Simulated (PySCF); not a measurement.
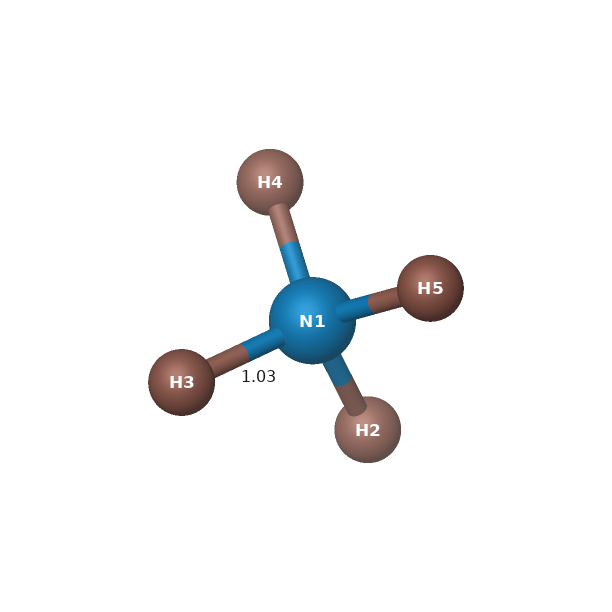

Bond lengths are marked in Å; every bond is drawn as one stick. The species has charge +1 and is a spin singlet. Computed geometry: GFN2-xTB optimisation. No frequency run is at hand to confirm it as a minimum.

### Assign a bond order to each marked bond.

N1–H3 single. This is one Lewis structure.

### Write the SMILES.

[NH4+]

Run time: the TDDFT B3LYP/def2-SVPD run behind this (5 atoms in its input) took 1.6 s of wall time on one thread (processor not recorded).
